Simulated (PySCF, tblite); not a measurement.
**C₄H₁₀GeO₂Si: geometry, infrared bands and NMR shifts**

Aim: predict the infrared bands and NMR shifts of C₄H₁₀GeO₂Si (`O=[C]1OC[C@@H]([SiH3])[CH2][GeH2]1`).

Programs: tblite 0.8.0 and PySCF 2.14.0, with density-fitted response routines of our own. Each step states its level of theory. These are calculated values for one molecule in the gas phase, unless marked as measured. Atoms are numbered from 0 throughout.

### 1 The molecule as given

18 atoms, charge 0, multiplicity 1; geometry from: force field or distance geometry start.

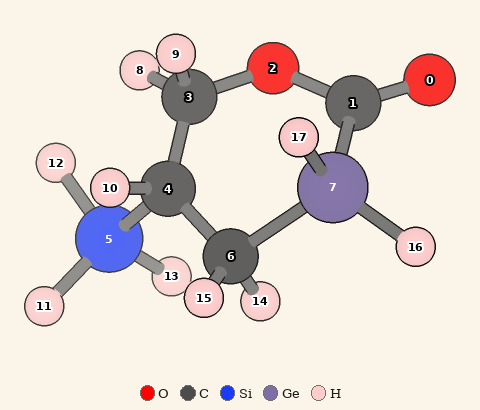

As it starts; oxygen red, carbon dark grey, silicon blue, germanium purple, hydrogen pink, atoms numbered.

### 2 Relaxing the molecule with GFN2-xTB

Job settings and geometry (Å):

```
{"job": {"kind": "relax", "xc": "GFN2-xTB", "basis": "xTB"}, "charge": 0, "multiplicity": 1}
O     -3.015200    -0.527700     1.666500
C     -2.022100    -0.051900     1.075900
O     -0.811400     0.239800     1.783800
C      0.270500     0.773200     1.066200
C      0.716500     0.264300    -0.191600
Si     2.122400    -0.961600     0.117700
C     -0.156600    -0.255800    -1.268400
Ge    -1.956500     0.317800    -0.798200
H      1.132300     0.709500     1.807200
H      0.070900     1.871400     0.993600
H      1.284300     1.111700    -0.702000
H      3.041600    -0.870300    -1.038000
H      2.842500    -0.415800     1.294400
H      1.648500    -2.313500     0.335800
H     -0.213000    -1.372800    -1.274400
H      0.074700     0.089200    -2.273000
H     -3.043100    -0.435900    -1.584600
H     -1.995000     1.834800    -1.022600
```

Run with:

```
$ OMP_NUM_THREADS=1 python probes_run.py task.json out
```

The driver reads the jobs from task.json and runs them one after another.

The program printed:

```text
step      E/eV     max force
  0    -690.82135    4.662
  1    -691.37039    4.229
  2    -691.49202    1.842
  3    -691.55873    0.812
  4    -691.61215    0.526
  5    -691.64796    0.664
  6    -691.68980    0.472
  7    -691.71814    0.363
  8    -691.74383    0.397
  9    -691.76552    0.382
 10    -691.79207    0.409
 11    -691.81822    0.377
 12    -691.83698    0.362
 13    -691.84925    0.295
 14    -691.86004    0.219
 15    -691.86967    0.198
 16    -691.87593    0.165
 17    -691.87953    0.134
 18    -691.88269    0.118
 19    -691.88655    0.156
 20    -691.89019    0.146
 21    -691.89286    0.127
 22    -691.89480    0.119
 23    -691.89668    0.105
 24    -691.89859    0.107
 25    -691.90013    0.090
 26    -691.90119    0.076
 27    -691.90212    0.079
 28    -691.90325    0.096
 29    -691.90471    0.112
 30    -691.90651    0.112
 31    -691.90859    0.104
 32    -691.91089    0.109
 33    -691.91341    0.124
 34    -691.91610    0.132
 35    -691.91880    0.153
 36    -691.92133    0.130
 37    -691.92340    0.101
 38    -691.92484    0.088
 39    -691.92591    0.073
 40    -691.92687    0.083
 41    -691.92771    0.082
 42    -691.92847    0.071
 43    -691.92928    0.070
 44    -691.93030    0.076
 45    -691.93156    0.094
 46    -691.93292    0.122
 47    -691.93408    0.099
 48    -691.93515    0.119
 49    -691.93623    0.104
 50    -691.93767    0.100
 51    -691.93899    0.122
 52    -691.94081    0.115
 53    -691.94235    0.107
 54    -691.94342    0.078
 55    -691.94402    0.055
 56    -691.94462    0.074
 57    -691.94551    0.111
 58    -691.94671    0.128
 59    -691.94776    0.109
 60    -691.94858    0.068
 61    -691.94926    0.067
 62    -691.95001    0.098
 63    -691.95092    0.114
 64    -691.95208    0.101
 65    -691.95329    0.118
 66    -691.95464    0.108
 67    -691.95591    0.120
 68    -691.95691    0.091
 69    -691.95768    0.076
 70    -691.95857    0.094
 71    -691.95984    0.122
 72    -691.96149    0.144
 73    -691.96303    0.122
 74    -691.96438    0.082
 75    -691.96537    0.108
 76    -691.96669    0.125
 77    -691.96795    0.103
 78    -691.96904    0.061
 79    -691.96970    0.083
 80    -691.97029    0.072
 81    -691.97095    0.079
 82    -691.97202    0.079
 83    -691.97309    0.074
 84    -691.97407    0.082
 85    -691.97501    0.106
 86    -691.97621    0.111
 87    -691.97742    0.107
 88    -691.98013    0.115
 89    -691.98535    0.132
 90    -691.98827    0.190
 91    -691.98175    0.472
 92    -691.99451    0.125
 93    -691.99672    0.111
 94    -692.00131    0.138
 95    -692.00449    0.140
 96    -692.00795    0.188
 97    -692.01052    0.121
 98    -692.01288    0.235
 99    -692.01632    0.149
100    -692.01975    0.082
101    -692.02275    0.116
102    -692.02591    0.085
103    -692.02888    0.085
104    -692.03012    0.120
105    -692.03156    0.099
106    -692.03331    0.091
107    -692.03580    0.106
108    -692.03785    0.140
109    -692.04134    0.146
110    -692.04549    0.165
111    -692.05106    0.184
112    -692.05672    0.169
113    -692.06060    0.177
114    -692.05467    0.245
115    -692.06399    0.095
116    -692.06503    0.102
117    -692.06653    0.077
118    -692.06718    0.070
119    -692.06847    0.062
120    -692.06952    0.072
121    -692.07079    0.071
122    -692.07159    0.076
123    -692.07239    0.068
124    -692.07318    0.094
125    -692.07423    0.066
126    -692.07579    0.071
127    -692.07659    0.066
128    -692.07711    0.047
129    -692.07753    0.044
130    -692.07798    0.045
131    -692.07846    0.047
132    -692.07897    0.052
133    -692.07963    0.065
134    -692.08038    0.082
135    -692.08119    0.082
136    -692.08203    0.064
137    -692.08294    0.065
138    -692.08400    0.094
139    -692.08523    0.135
140    -692.08661    0.144
141    -692.08809    0.101
142    -692.08910    0.117
143    -692.09132    0.095
144    -692.09350    0.097
145    -692.09512    0.086
146    -692.09594    0.067
147    -692.09665    0.063
148    -692.09728    0.071
149    -692.09797    0.075
150    -692.09883    0.077
151    -692.09973    0.072
152    -692.10080    0.065
153    -692.10186    0.073
154    -692.10271    0.063
155    -692.10326    0.052
156    -692.10355    0.050
157    -692.10384    0.032
158    -692.10404    0.025
159    -692.10421    0.023
160    -692.10429    0.023
161    -692.10438    0.026
162    -692.10444    0.023
163    -692.10449    0.016
164    -692.10453    0.011
165    -692.10455    0.008
```

Along the way: (not every step is listed)

```
step  energy from step 0 (eV)  largest force (eV/Å)
   0                   0.0000                4.6621
   1                  -0.5490                4.2295
   2                  -0.6707                1.8417
   3                  -0.7374                0.8118
   4                  -0.7908                0.5261
   5                  -0.8266                0.6644
   6                  -0.8684                0.4718
   7                  -0.8968                0.3633
   8                  -0.9225                0.3973
  23                  -1.0753                0.1053
  38                  -1.1035                0.0879
  53                  -1.1210                0.1068
  68                  -1.1356                0.0912
  83                  -1.1517                0.0743
  98                  -1.1915                0.2354
 113                  -1.2392                0.1774
 128                  -1.2558                0.0473
 143                  -1.2700                0.0955
 158                  -1.2827                0.0246
 160                  -1.2829                0.0229
 161                  -1.2830                0.0263
 162                  -1.2831                0.0234
 163                  -1.2831                0.0156
 164                  -1.2832                0.0110
 165                  -1.2832                0.0081
```

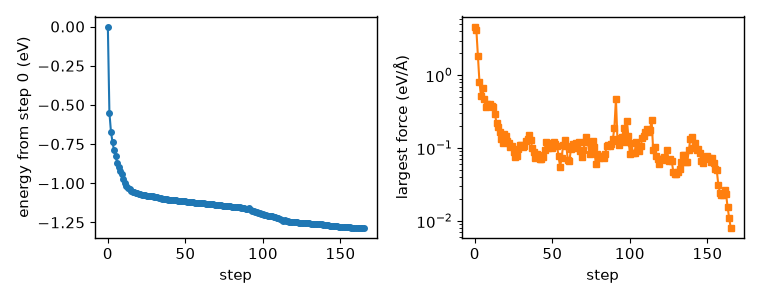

Energy and largest force along the relaxation.

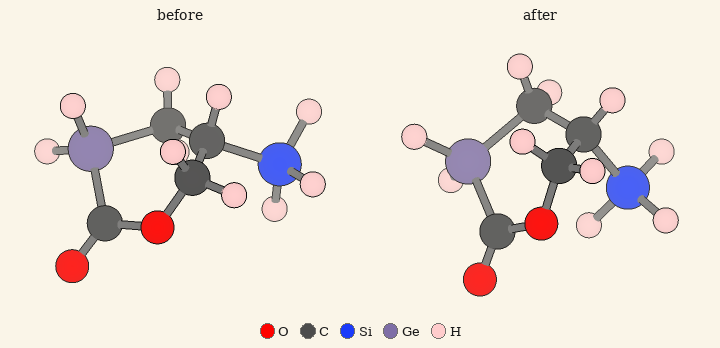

Before and after, at one scale.

Close pairs (by a distance rule), those that changed most:

```
  bond  before (Å)  after (Å)  change (Å)
 C3–C4       1.428      1.526      +0.097
 C1–O2       1.432      1.338      -0.094
C1–Ge7       1.911      2.000      +0.089
 C4–C6       1.481      1.533      +0.052
 O0–C1       1.250      1.201      -0.049
C6–Ge7       1.947      1.994      +0.047
 C3–H8       1.138      1.093      -0.046
C4–H10       1.141      1.096      -0.045
```

The next job starts from the end point, and lists it.

### 3 Harmonic vibrations with GFN2-xTB

Job settings and geometry (Å):

```
{"job": {"kind": "ir", "xc": "GFN2-xTB", "basis": "xTB"}, "charge": 0, "multiplicity": 1}
O     -2.189263    -0.952423     1.930171
C     -1.491381    -0.259959     1.240518
O     -0.393836     0.307619     1.754327
C      0.374413     1.163505     0.919677
C      0.992218     0.438433    -0.272182
Si     1.557108    -1.311955     0.266412
C     -0.000030     0.404012    -1.440030
Ge    -1.808091    -0.031242    -0.721217
H      1.150867     1.553702     1.582089
H     -0.251166     2.005705     0.584860
H      1.872139     1.013884    -0.580710
H      2.436007    -1.790433    -0.805493
H      2.280514    -1.186527     1.528133
H      0.398449    -2.200069     0.373579
H      0.321199    -0.310639    -2.198792
H     -0.034944     1.384718    -1.923443
H     -2.428585    -1.295556    -1.238681
H     -2.794378     1.073542    -1.010873
```

The program printed:

```text
mode    cm-1     km/mol
  1      59.2      1.69
  2      87.2      1.79
  3     141.4      0.18
  4     175.0      4.14
  5     204.5      2.72
  6     290.3      4.99
  7     295.6     11.13
  8     322.3     27.68
  9     366.6     11.50
 10     384.0     13.90
 11     470.0      2.09
 12     496.5      8.98
 13     553.5     74.64
 14     568.0     33.43
 15     589.9     84.20
 16     610.3     32.58
 17     628.9     22.97
 18     649.8    109.58
 19     738.5     26.56
 20     756.7    184.95
 21     776.0    358.65
 22     792.4      5.69
 23     804.2    228.29
 24     839.4    203.71
 25     907.9      8.33
 26    1002.5     26.58
 27    1022.0     10.76
 28    1098.7    183.53
 29    1114.1     36.04
 30    1126.9     41.61
 31    1189.4     43.67
 32    1212.2     14.59
 33    1263.2     25.28
 34    1295.5      0.50
 35    1332.3     11.43
 36    1462.7      5.17
 37    1469.3      2.75
 38    1733.9    389.56
 39    1930.1    304.30
 40    2022.6    396.35
 41    2249.7    318.24
 42    2261.4    207.28
 43    2304.7    305.09
 44    2851.7     58.84
 45    2914.8     50.11
 46    2930.7     50.90
 47    2970.3     27.69
 48    2978.5     25.30
```

Which atoms move in the most intense modes:

```
cm⁻¹  km/mol                         atoms
 776   358.6  H11 32 %, H12 32 %, H13 23 %
 804   228.3            H13 49 %, H11 40 %
1734   389.6              C1 59 %, O0 40 %
1930   304.3            H17 84 %, H16 15 %
2023   396.4            H16 83 %, H17 15 %
2250   318.2                      H11 95 %
2261   207.3                      H13 95 %
2305   305.1                      H12 95 %
```

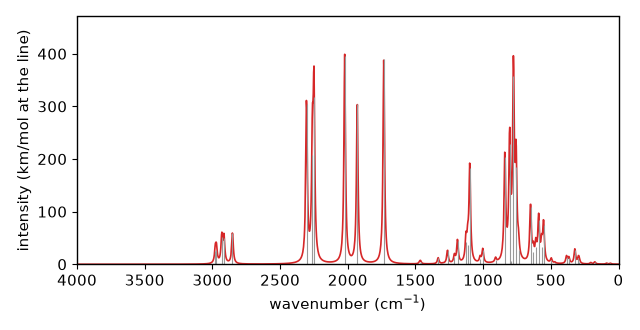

The infrared spectrum from these modes, unscaled. Lines are broadened to a width of 14 cm⁻¹ (Lorentzian).

### 4 NMR shieldings: PBE0/pcSseg-1

Same as in step 3 but for these lines:

```diff
@@ -1,2 +1,2 @@
-{"job": {"kind": "ir", "xc": "GFN2-xTB", "basis": "xTB"}, "charge": 0, "multiplicity": 1}
+{"job": {"kind": "nmr", "xc": "PBE0", "basis": "pcSseg-1"}, "charge": 0, "multiplicity": 1}
 O     -2.189263    -0.952423     1.930171
```

Level: GIAO PBE0/pcSseg-1 NMR shielding, non-relativistic, gas phase.

The program printed:

```text
coarse grid: 69632 points
cycle   1  E = -2674.1765970179  dE =  4.411e-01  |g| = 1.230e+00  |ddm| = 3.953e+00
cycle   2  E = -2673.6468683276  dE =  5.297e-01  |g| = 2.033e+00  |ddm| = 2.095e+00
cycle   3  E = -2674.3346009943  dE = -6.877e-01  |g| = 4.658e-01  |ddm| = 1.692e+00
cycle   4  E = -2674.3707870351  dE = -3.619e-02  |g| = 1.405e-01  |ddm| = 3.585e-01
cycle   5  E = -2674.3738321804  dE = -3.045e-03  |g| = 4.892e-02  |ddm| = 1.191e-01
cycle   6  E = -2674.3742034750  dE = -3.713e-04  |g| = 1.107e-02  |ddm| = 3.361e-02
cycle   7  E = -2674.3742234042  dE = -1.993e-05  |g| = 2.919e-03  |ddm| = 1.015e-02
cycle   8  E = -2674.3742254595  dE = -2.055e-06  |g| = 8.749e-04  |ddm| = 3.343e-03
final grid: 145936 points
cycle   9  E = -2674.3741814501  dE =  1.046e-07  |g| = 1.457e-03  |ddm| = 3.450e-03
cycle  10  E = -2674.3741803747  dE =  1.075e-06  |g| = 2.826e-03  |ddm| = 2.778e-03
cycle  11  E = -2674.3741818319  dE = -1.457e-06  |g| = 3.381e-04  |ddm| = 1.828e-03
cycle  12  E = -2674.3741818536  dE = -2.161e-08  |g| = 2.642e-05  |ddm| = 2.688e-04
cycle  13  E = -2674.3741818537  dE = -1.178e-10  |g| = 1.287e-05  |ddm| = 3.561e-05
converged SCF energy = -2674.3741818537

GIAO shielding tensors (ppm)
atom      isotropic    diamagn.    paramagn.     s11        s22        s33       span
  0 O     -222.854     398.960    -621.814   -634.298   -263.093    228.829    863.127
  1 C        2.141     249.807    -247.665    -96.420     38.338     64.507    160.927
  2 O       64.970     399.684    -334.714   -177.577    180.136    192.350    369.927
  3 C      113.319     247.465    -134.146     88.551    112.444    138.964     50.413
  4 C      162.178     252.455     -90.277    147.656    164.737    174.140     26.484
  5 Si     418.429     880.342    -461.913    394.917    403.131    457.239     62.322
  6 C      171.327     249.083     -77.756    156.435    166.347    191.198     34.764
  7 Ge    1545.753    2755.719   -1209.966   1449.790   1530.096   1657.373    207.583
  8 H       27.148      30.135      -2.986     22.453     26.147     32.846     10.393
  9 H       27.454      30.981      -3.527     24.577     25.633     32.154      7.577
 10 H       29.901      31.890      -1.989     25.163     27.611     36.929     11.766
 11 H       27.967      29.563      -1.595     24.517     25.582     33.804      9.287
 12 H       27.745      29.475      -1.730     23.958     25.505     33.773      9.814
 13 H       27.830      29.768      -1.938     23.732     28.665     31.092      7.360
 14 H       30.267      31.058      -0.791     25.060     28.200     37.541     12.481
 15 H       29.880      30.726      -0.845     23.972     28.146     37.522     13.549
 16 H       27.529      28.969      -1.440     21.444     21.908     39.236     17.792
 17 H       27.306      28.689      -1.383     21.008     21.996     38.914     17.907
```

It took 1.8 min on 1 thread of Arm Neoverse N1, shared host; peak memory 1.1 GiB.

The references, computed at this level on geometries of the same kind, shield at (ppm): 1H TMS 31.72, 13C TMS 186.9, 29Si TMS 349.2, 17O H2O 336.1, 73Ge GeMe4 1331. Their shielding less the atom's gives the shift. The references are single molecules in the gas phase, so shifts against H2O, NH3, PH3, H3PO4 or CFCl3 are not on the usual liquid scales and can be off by tens of ppm. Atoms listed in one row are averaged.

```
        atoms                                                  environment  σ (ppm)  δ (ppm)
           C1                                              carbonyl carbon      2.1    184.8
           C3                                          sp3 CH2 bonded to O    113.3     73.6
           C4                                          sp3 CH bonded to Si    162.2     24.7
           C6                                         sp3 CH2 bonded to Ge    171.3     15.6
           H8                           hydrogen on an sp3 CH2 bonded to O    27.15     4.57
          H17  hydrogen on a germanium bonded to 2 C, in a 6-membered ring    27.31     4.41
           H9                           hydrogen on an sp3 CH2 bonded to O    27.45     4.26
          H16  hydrogen on a germanium bonded to 2 C, in a 6-membered ring    27.53     4.19
H11, H12, H13                            hydrogen on a silicon bonded to C    27.85     3.87
          H15                          hydrogen on an sp3 CH2 bonded to Ge    29.88     1.84
          H10                           hydrogen on an sp3 CH bonded to Si    29.90     1.82
          H14                          hydrogen on an sp3 CH2 bonded to Ge    30.27     1.45
           O0                                        ester carbonyl oxygen   -222.9    558.9
           O2                                          ester alkoxy oxygen     65.0    271.1
          Si5                                     silicon bonded to C, 3 H    418.4    -69.3
          Ge7           germanium bonded to 2 C, 2 H, in a 6-membered ring     1546     -215
```

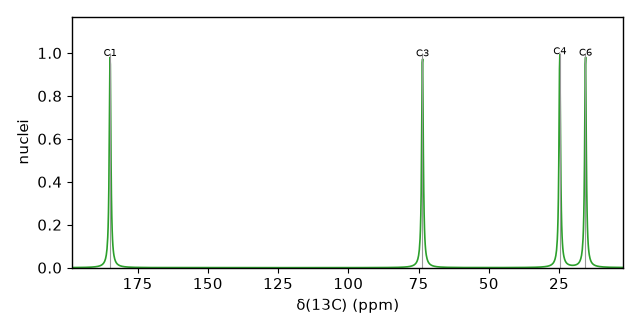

13C lines at the computed shifts, without couplings. Lines are broadened to a width of 0.68 ppm (Lorentzian).

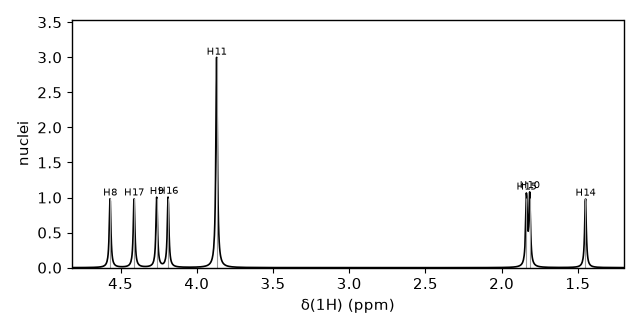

1H lines at the computed shifts, without couplings. Lines are broadened to a width of 0.01 ppm (Lorentzian).

The run also stored atomic charges by several schemes (e):

```
atoms  Mulliken    IAO  Hirshfeld  ESP fit
   O0     -0.36  -0.41      -0.26    -0.46
   C1      0.27   0.31       0.12     0.49
   O2     -0.42  -0.33      -0.10    -0.31
   C3      0.09  -0.07       0.00    -0.04
   C4     -0.56  -0.38      -0.12    -0.13
  Si5      0.52   0.59       0.30     0.31
   C6     -0.42  -0.50      -0.15    -0.27
  Ge7      0.31   0.52       0.33     0.23
```

IAO charges:

O0 -0.41; C1 0.31; O2 -0.33; C3 -0.07; C4 -0.38; Si5 0.59; C6 -0.50; Ge7 0.52; H8 0.17; H9 0.13; H10 0.15; H11 -0.12; H12 -0.11; H13 -0.11; H14 0.15; H15 0.15; H16 -0.07; H17 -0.07

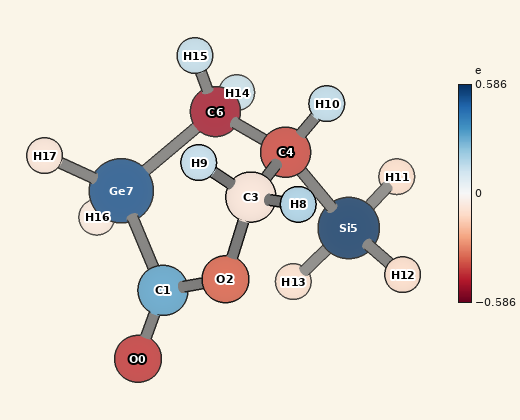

IAO charges, as colours on the atoms.

Mayer bond orders: O0–C1 1.95, C1–O2 1.01, O2–C3 0.85, C3–C4 1.00, C4–Si5 0.85, C4–C6 0.99, C6–Ge7 0.94, Ge7–C1 0.84.

Ring of atoms C1, O2, C3, C4, C6, Ge7: NICS(0) -2.0, NICS(1) -3.1, NICS(1)zz -1.2 ppm (means of both faces).

The fields below are evaluated on a grid from the run's orbitals.

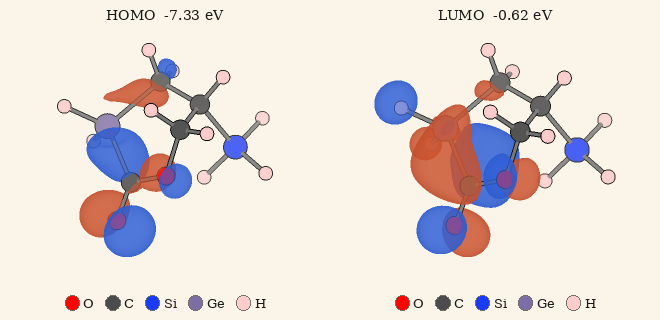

PBE0/pcSseg-1 orbitals near the gap, drawn at the value that encloses 70 % of each; the two colours are the two signs.

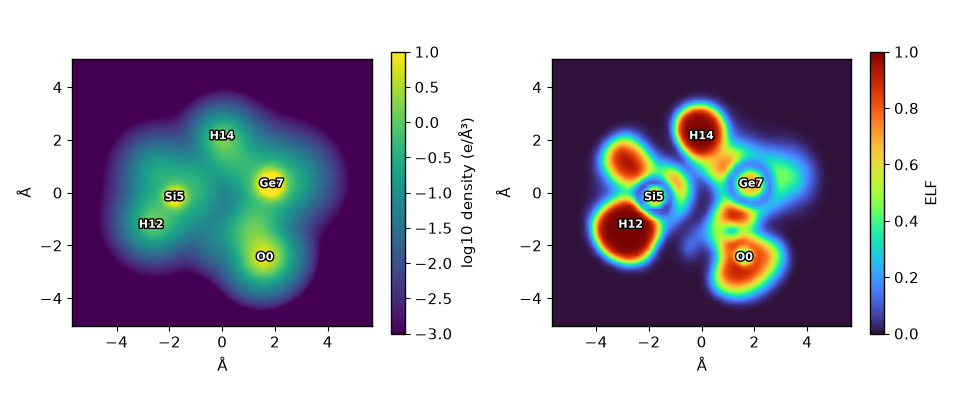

Density (left) and ELF (right) in a plane through or near 5 of the atoms.

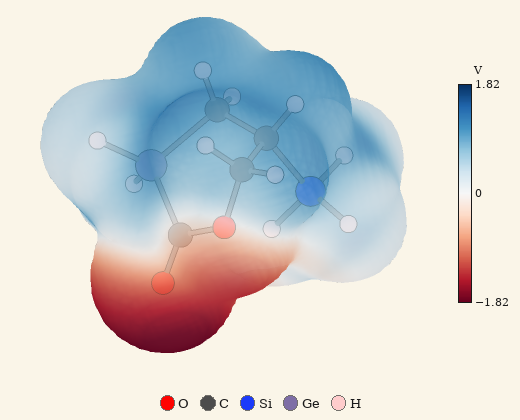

Electrostatic potential on the surface of density 0.002 e/bohr³; red is low, blue high. It runs from -1.82 V near O0 to 1.21 V near H9.

### 5 Results

```
                                                              quantity                                               value
                             strongest single infrared mode (GFN2-xTB)                               2023 cm⁻¹, 396 km/mol
                                          zero-point energy (GFN2-xTB)                                       77.5 kcal/mol
                                13C shifts against TMS (PBE0/pcSseg-1)                         184.8, 73.6, 24.7, 15.6 ppm
1H shifts against TMS (PBE0/pcSseg-1, means over atoms taken as alike)  4.57, 4.41, 4.26, 4.19, 3.87, 1.84, 1.82, 1.45 ppm
                                17O shifts against H2O (PBE0/pcSseg-1)                                    558.9, 271.1 ppm
                               29Si shifts against TMS (PBE0/pcSseg-1)                                           -69.3 ppm
                             73Ge shifts against GeMe4 (PBE0/pcSseg-1)                                            -215 ppm
                                 surface potential, least and greatest                                  -1.82 V and 1.21 V
```

**Reading.** Relaxing lowered the energy by 1.283 eV in 165 steps; the close pair that moved most is C3–C4, from 1.428 to 1.526 Å. All 48 modes are real, so the xTB geometry is a minimum. The strongest single mode, at 2023 cm⁻¹, moves mainly H16. GFN2-xTB is a fitted tight-binding method: band positions and strengths are rough. Its intensities can rank the bands wrongly. At PBE0/pcSseg-1: The widest tensor belongs to O0: span 863 ppm, with a paramagnetic part of -622 ppm. By nearest atom (PBE0/pcSseg-1), the HOMO sits on O0 50 %; C1 13 % and the LUMO on C1 35 %; O0 21 %. Spin-orbit coupling is left out, which matters for shieldings and couplings at and beside the heavy atoms.
